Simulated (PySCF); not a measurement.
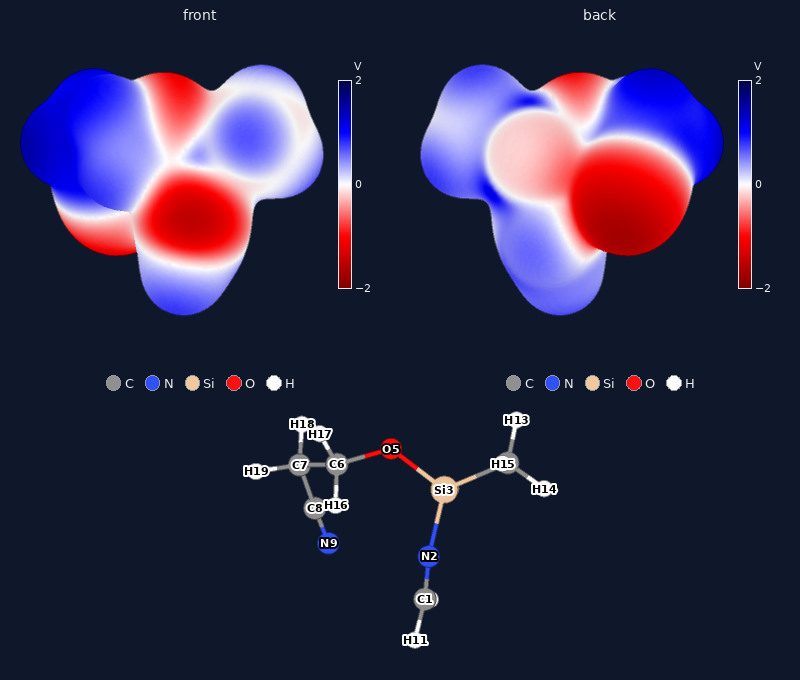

C5H10N2OSi. The molecular electrostatic potential painted on the density surface at 0.002 e/bohr³, seen from the front and from behind; red is negative and blue positive. The bare structure is drawn below in the same view.

Geometry: PBE0-D3(BJ)/def2-SVP.

Method: PBE0/def2-SVPD, SCF density, gas phase (PySCF 2.14.0).

The calculation's input:

```
{"job": {"kind": "uv", "xc": "PBE0", "basis": "def2-SVPD", "ip": true}, "charge": 0, "multiplicity": 1}
C     -0.893316    -1.582464    -1.737923
N     -0.747016    -0.357667    -1.465790
Si    -1.092650     0.359024     0.098409
C     -2.353591     1.708283    -0.092135
O      0.332949     1.064810     0.622695
C      1.634433     0.761268     0.237138
C      2.256958    -0.327148     1.116992
C      1.610711    -1.622253     0.950074
N      1.071978    -2.632751     0.781402
H     -1.246984    -2.350108    -1.017839
H     -0.652561    -1.965259    -2.748459
H     -1.541907    -0.662797     1.095928
H     -2.529390     2.212754     0.870308
H     -3.311985     1.295255    -0.443419
H     -2.006539     2.455056    -0.821723
H      1.680180     0.451833    -0.822503
H      2.249944     1.669614     0.346083
H      2.182723    -0.030265     2.175246
H      3.327504    -0.437235     0.878609
```

Run with:

```sh
OMP_NUM_THREADS=1 python probes_run.py task.json out
```

Which sites attract a positive test charge, and which a negative one?

Answer. A positive charge is drawn to the negative regions and a negative charge to the positive ones. The most negative region (about −1.7 V) lies over N9, the most positive (about +1.4 V) over H19. N9 is a likely acceptor of a hydrogen bond.

What dipole moment does the calculation give?

Answer. Its dipole moment is 2.13 D.

Cost: the TDDFT PBE0/def2-SVPD run behind this (19 atoms in its input) took 9.6 min (wall time) on one thread of Intel Xeon at 2.5 GHz, with a peak memory of 1.1 GiB. The host was shared, so the time is rough.
